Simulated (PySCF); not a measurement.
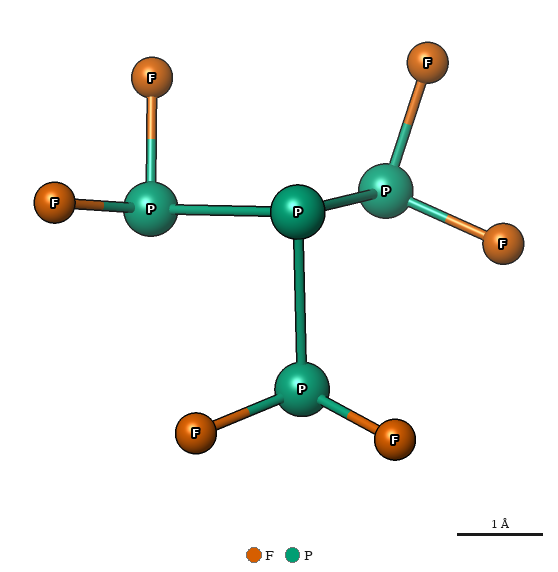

This is the input geometry for a relaxation of P4F6. Style: ball-and-stick. Shown at a tilt.

The start comes from GFN2-xTB. Its atoms were then displaced at random by about 0.01 Å.

Method: PBE0-D3(BJ)/def2-SVP geometry optimisation, gas phase (PySCF).

```xyz
10

F    -2.3541    1.2099   -0.0642
P    -0.7956    1.5241   -0.0830
F    -0.8562    2.3363   -1.4725
P    -0.1133   -0.4387   -0.8473
P    -0.6764   -1.0049    1.2158
F    -2.0166   -1.8259    0.9339
F     0.2660   -2.3126    1.3289
P     1.7198    0.1837    0.1832
F     2.1875    1.2737   -0.8757
F     2.6893   -0.9664   -0.3402
```

Question: Where does the relaxation end?

Answer: The atom that moves furthest after the best rigid fit is F10 (0.53 Å). Largest moves by element: F 0.53 Å, P 0.35 Å. Some distances before and after: P2–P8 2.863 → 3.351 Å, P2–P5 2.846 → 3.323 Å, P5–P8 2.867 → 3.340 Å, P4–P8 2.193 → 2.260 Å. Bond angles that change, for instance: P2–P4–P8 81.0° → 95.7°, P2–P4–P5 80.0° → 94.7°, P5–P4–P8 81.2° → 95.3°. Among other motions, groups turn about P4–P8 by about 25°. After 11 geometry steps the energy has fallen by 12.7 kcal/mol.

History of the run:

```
step  E − E(0), kcal/mol
   0                0.00
   1               -8.81
   2              -10.63
   3              -12.22
   4              -12.54
   5              -12.61
   6              -12.62
   7              -12.63
   8              -12.66
   9              -12.68
  10              -12.70
  11              -12.70
```

The structure at the end:

```xyz
10

F    -2.3043    1.3711    0.1077
P    -0.7798    1.7956   -0.2379
F    -0.9824    2.1849   -1.7814
P    -0.1047   -0.3314   -0.5890
P    -0.9597   -1.1182    1.3488
F    -2.0038   -2.1427    0.6897
F     0.2558   -2.1532    1.6186
P     1.9890   -0.0388    0.2101
F     2.2151    1.3887   -0.5234
F     2.7252   -0.9769   -0.8643
```

The end point in the same view:

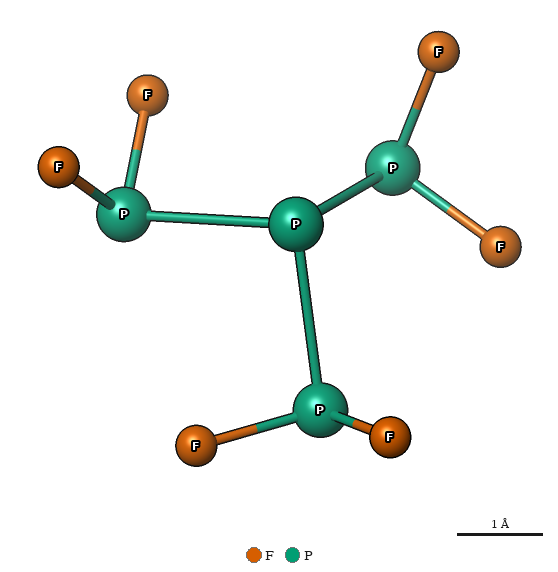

Timing: the PBE0-D3(BJ)/def2-SVP geometry optimisation behind this (10 atoms in its input) took 3.2 min of wall time on one thread of Intel Xeon Platinum 8259CL, with a peak memory of 0.73 GiB. The host was shared, so the time is rough.
